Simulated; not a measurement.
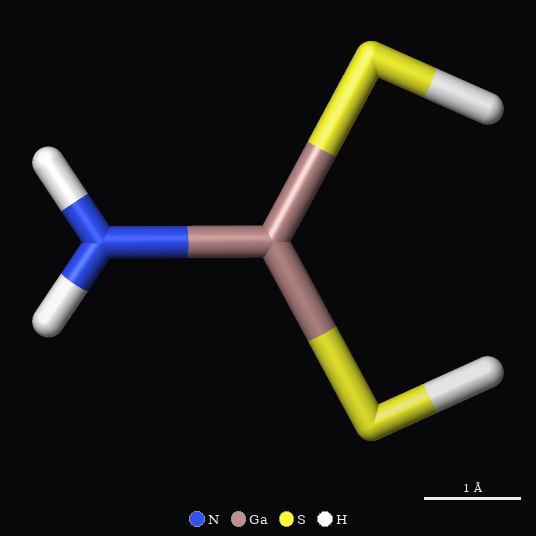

The picture shows the input geometry.

Input:

```yaml
crystal:
  periodic: [false, false, false]
  atoms:
    - {symbol: N, position_ang: [-0.636504, 1.601437, -0.588759]}
    - {symbol: Ga, position_ang: [-0.007407, 0.014957, 0.005043]}
    - {symbol: S, position_ang: [2.100139, -0.105318, 0.625954]}
    - {symbol: S, position_ang: [-1.404267, -1.680616, 0.129846]}
    - {symbol: H, position_ang: [-0.038447, 2.385274, -0.784639]}
    - {symbol: H, position_ang: [-1.548216, 1.706249, -0.998950]}
    - {symbol: H, position_ang: [2.022319, -1.396187, 0.984901]}
    - {symbol: H, position_ang: [-0.487607, -2.525795, 0.626604]}
basis:
  gaussian: {orbitals: def2-SVP}
hamiltonian: {xc: {name: PBE}, dispersion: d3bjatm}
md: {timestep: 1 fs, n_steps: 50, ensemble: nvt_nose_hoover, temperature: 500, initial_velocities: maxwell_boltzmann, seed: 889}
```

It was started with:

```sh
dft run in.yaml --threads 2 --pin off --events-out ev --progress --plain --max-ram 32768MiB --backend cpu
```

Output (its end):

```
mean field -75572.63478483 eV, -2777.2431033708 hartree, gradient 2.0e-5 eV, S^2 0.000000; 1 other end points of the search recorded, 0 dependent functions left out
the calculation of the forces begins
reference -75572.63482096 eV, -2777.2431046984 hartree; 37, 37 occupied and 65, 65 virtual orbitals, 1169 factors
md step    50: t =    50.00 fs  T =   366.3 K  F+E_penalty+E_count = -75572.81983058 eV  E_kin = 0.284122 eV  conserved = -75572.55556945 eV  (29 SCF iters, 3 dispersion substeps)
Total energy: -75572.81986671 eV, -2777.2499050044 hartree
Atom 0 at    -0.587611     1.744684    -0.488561 Å, force    -0.453590     0.221720    -0.793847 eV/Å
Atom 1 at    -0.030434     0.041053    -0.079163 Å, force     0.254024    -0.364156     0.402060 eV/Å
Atom 2 at     2.081522    -0.147198     0.701087 Å, force    -0.316372     1.750654     0.338527 eV/Å
Atom 3 at    -1.374848    -1.764953     0.215196 Å, force    -0.133719     0.703455    -0.427981 eV/Å
Atom 4 at     0.087395     2.420619    -0.900165 Å, force    -0.241546    -0.519086     0.300212 eV/Å
Atom 5 at    -1.455088     1.780633    -1.064904 Å, force     0.446618     0.083724     0.436076 eV/Å
Atom 6 at     2.246122    -1.383354     0.325483 Å, force     0.107423    -1.658269    -0.473802 eV/Å
Atom 7 at    -0.360614    -2.429570     0.795444 Å, force     0.337163    -0.218042     0.218756 eV/Å
Dipole moment:    -0.006357     0.055310    -0.355610 e Å
```

The calculation finished and met its thresholds.

Time and hardware: the run behind this (8 atoms in its input) took 4 min on 2 threads (processor not recorded). The program was a development build.
